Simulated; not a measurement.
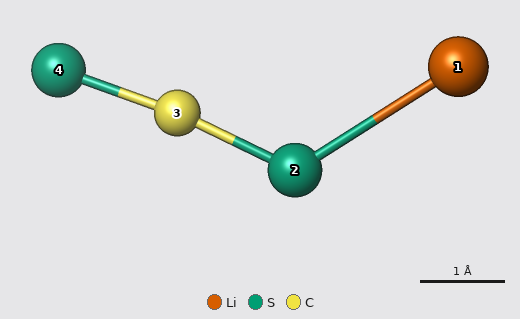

LiCS2 (charge +1) (coarse preliminary run), before the relaxation. A ball-and-stick model, seen at a tilt.

Level of theory: RKS PBE-D4/def2-SVP.

Input
```yaml
crystal:
  periodic: [false, false, false]
  atoms:
    - {symbol: Li, position_ang: [-0.110300, -0.251800, -2.605600]}
    - {symbol: S, position_ang: [-0.576000, -0.704300, -0.334200]}
    - {symbol: C, position_ang: [0.084300, 0.114600, 0.845200]}
    - {symbol: S, position_ang: [0.602000, 0.841400, 2.094600]}
basis:
  gaussian: {orbitals: def2-SVP}
total_charge: 1
hamiltonian: {xc: pbe, dispersion: d4}
relax: {f_tol: 0.03, max_steps: 250}
```

Run as
```bash
dft run in.yaml --threads 2 --pin off --events-out ev --progress --plain --max-ram 5222MiB
```

> What does the optimiser find from here?

After 5 geometry steps the energy has fallen by 1.56 kcal/mol. Largest force component: 0.6 eV/Å at the start, 0.0043 eV/Å at the end. Li1 moves most after the best rigid fit: 0.33 Å. By element the largest moves are Li 0.33 Å, S 0.27 Å, C 0.12 Å. Some distances before and after: Li1–S2 2.362 → 2.417 Å, S2–C3 1.580 → 1.601 Å, C3–S4 1.535 → 1.548 Å. Bond angles that change, for instance: Li1–S2–C3 122.4° → 102.2°, S2–C3–S4 173.4° → 176.1°.

Step by step:

```tsv
step	E − E(0), kcal/mol	largest force component, eV/Å
0	0.00	0.6026
1	-1.03	0.2866
2	-1.44	0.3046
3	-1.53	0.1098
4	-1.55	0.1623
5	-1.56	0.0043
```

The structure at the end:

```xyz
4

Li    0.0377   -0.0622   -2.3854
S    -0.7379   -0.9102   -0.2596
C     0.0115    0.0492    0.7810
S     0.6887    0.9231    1.8640
```

After the run, drawn alike:

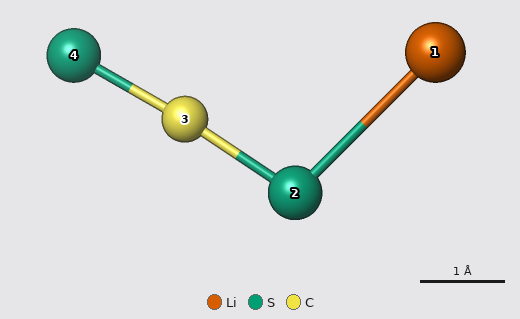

Run time: the run behind this (4 atoms in its input) took 4.6 s of wall time on 2 threads of Arm Neoverse V2. The host was shared, and the program was a development build.
